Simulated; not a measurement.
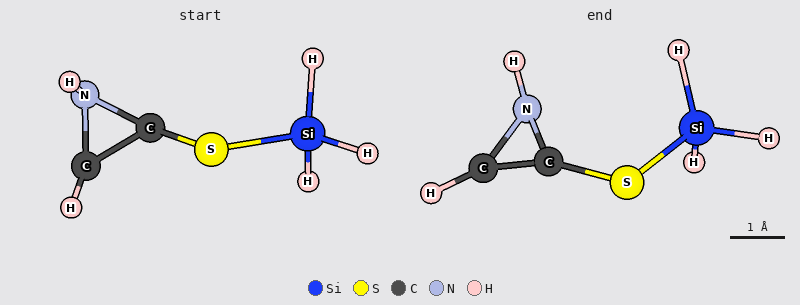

The structure of C₂H₅NSSi (coarse preliminary run) before (left) and after (right) a relaxation, at one scale.

The picture is a ball-and-stick view, seen at a tilt.

The start comes from a force field.

All numbers below come from RKS PBE-D4/def2-SVP. Settings: force threshold 0.03 eV/Å; at most 200 steps.

> What changed between the two?

An H atom moves most after the best rigid fit: 1.27 Å. Largest moves by element: H 1.27 Å, C 0.93 Å, N 0.93 Å, S 0.76 Å, Si 0.24 Å. Near-neighbour distances that change, for instance: C–N 1.366 → 1.532 Å, C–N 1.375 → 1.509 Å, C–C 1.431 → 1.298 Å, H–Si 1.428 → 1.498 Å. Among the angles between lasting bonds that change: C–C–H 118.5° → 157.4°, S–C–C 126.0° → 158.9°, C–N–C 62.9° → 50.5°. After 15 accepted moves (16 points after the start) the energy has fallen by 206.9 kJ/mol. Largest force component: 7.9 eV/Å at the start, 0.0084 eV/Å at the end. The line search rejected the trial step at point 14 of the run, counted from 0. The run took 18 s on 4 threads of Arm Neoverse V2, on a shared host.
